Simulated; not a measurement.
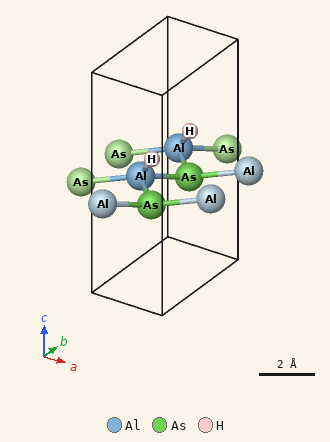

*The structure as given in the input (ball-and-stick view of the 1 × 2 repeat of the cell, with the vacuum cut short, seen slightly off an axis; neighbours outside the cell are drawn fainter). An atom can appear more than once, as a periodic image.*

# AlAsH: geometry relaxation

System: AlAsH (slab, 3 atoms in the cell).
Method: DFT PBE+D3(BJ), scalar-relativistic, plane waves, PAW.

The input holds or restrains some coordinates. Forces given for the steps count only the free coordinates.

**The input**
```yaml
crystal:
  lattice:
    - [4.0383475519, 0.0, 0.0]
    - [-2.019173776, 3.4973115693, 0.0]
    - [0.0, 0.0, 15.9596778657]
  atoms:
    - { symbol: Al, position: [0.3333333333, 0.6666666667, 0.2794340778] }
    - { symbol: As, position: [0.6666666667, 0.3333333333, 0.2506316251] }
    - { symbol: H, position: [0.5555555556, 1.5555555556, 0.3395856678], spin: 1.0 }
basis:
  ecutwfc: 420
kpoints:
  mp_grid: { grid: [9, 9, 1] }
hamiltonian:
  xc: pbe
  dispersion: d3bj
scf:
  occupations: { method: gaussian, width: 0.05 }
output:
  forces: true
  eigenvalues: true
  populations: true
magnetization:
  spin_polarized: true
relax:
  adjacent_minimum: "off"
  f_tol: 0.025
  max_steps: 30
  constraints: [{ sites: [] }, { sites: [2], fix: xy }]
efield:
  axis: 3
  dipole_correction: true
  ramp_width: 0.04
```

Launch command:
```bash
dft run input.yaml --threads 1 --pin off --max-ram 3072MiB --backend cpu --events-out ev --progress --plain --runs-dir out
```

**The program's output**
```
Error: invalid value for `relax.constraints`: `sites: []` names no atom of the resolved cell
```

**What the run reported**

- outcome: refused by the program
- hardware: 1 thread of Intel Xeon (Granite Rapids), 32 GiB of memory available, shared host

**What went wrong**

The program refused the input: “invalid value for `relax.constraints`: `sites: []` names no atom of the resolved cell”

The PBE+D3(BJ) relaxation behind this (3 atoms in its input) lasted 0.06 s of wall time on one thread of Intel Xeon 6975P-C (Granite Rapids). The machine was shared with other jobs. The program was a development build.
